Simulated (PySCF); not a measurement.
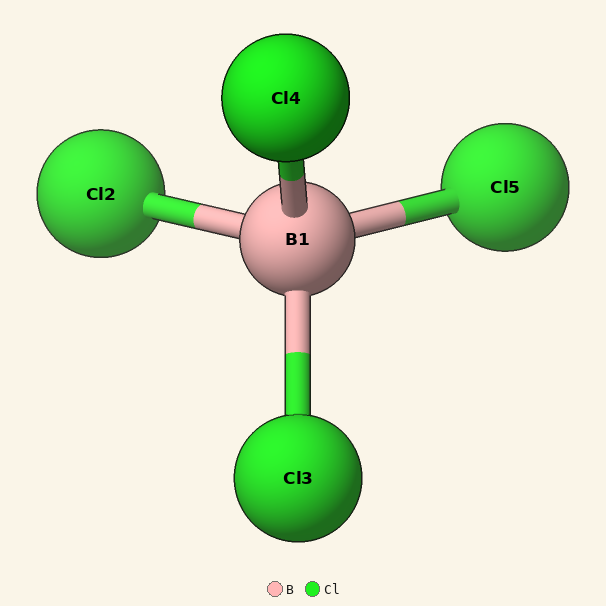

Charge −1, singlet. Computed geometry: PBE0-D3(BJ)/def2-SVP optimisation. No frequency run is at hand to confirm it as a minimum. Electric field gradients from the ground-state density, B3LYP/pcJ-1 (PySCF 2.14.0), non-relativistic apart from any core potentials.

Give the largest field-gradient component, the quadrupole coupling constant and the asymmetry for 35Cl at Cl2 (Q = −81.7 mb).

```
atom  V_zz (a.u.)  e²qQ/h (MHz)     η
 Cl2        2.448         −47.0  0.00
```

Cost: the B3LYP/pcJ-1 indirect spin-spin coupling run behind this (5 atoms in its input) took 7.2 s of wall time on one thread (processor not recorded).
